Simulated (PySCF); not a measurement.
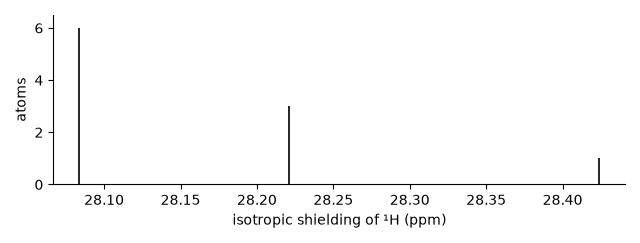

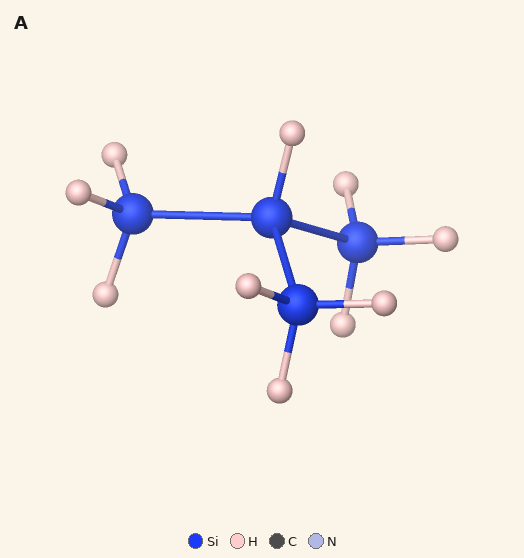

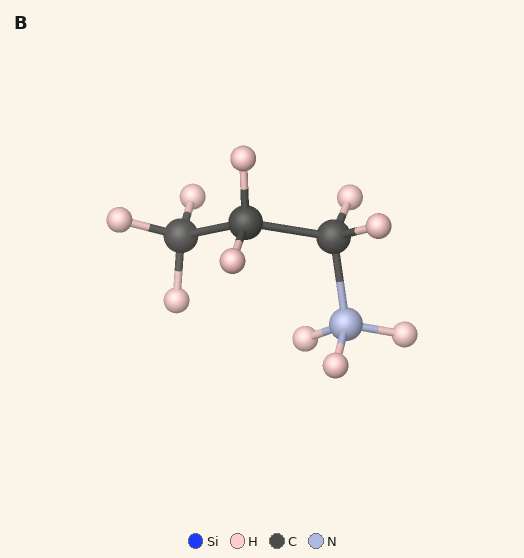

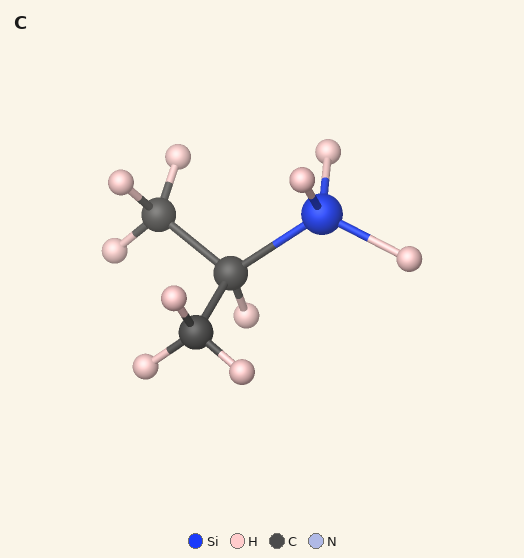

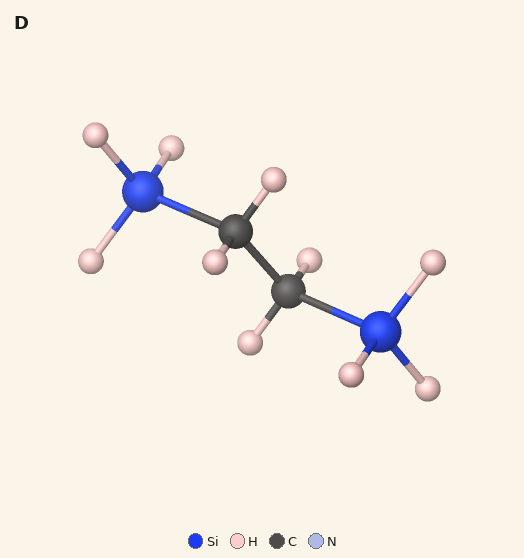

The sticks are computed shieldings of one of the molecules, for one fixed geometry (GFN2-xTB) with near-equal lines merged to their mean. Low shielding means a high chemical shift. Method: GIAO PBE0/pcSseg-1 NMR shielding, non-relativistic, gas phase (PySCF 2.14.0).

**Match the spectrum to a structure.**

A, `[SiH3][SiH]([SiH3])[SiH3]`. Its 10 H atoms give lines at 28.08 (6 atoms), 28.22 (3 atoms), 28.42 ppm.

The geometry is semi-empirical. Around Si such bond lengths and angles can be off by a tenth of an ångström or more and by several degrees, and values that hang on the shape move with them.

Timing: 4 timed runs behind this (PBE0/pcSseg-1 NMR shielding; inputs of 14 atoms) took 8.4 to 14 s of wall time each, on one thread (processor not recorded).
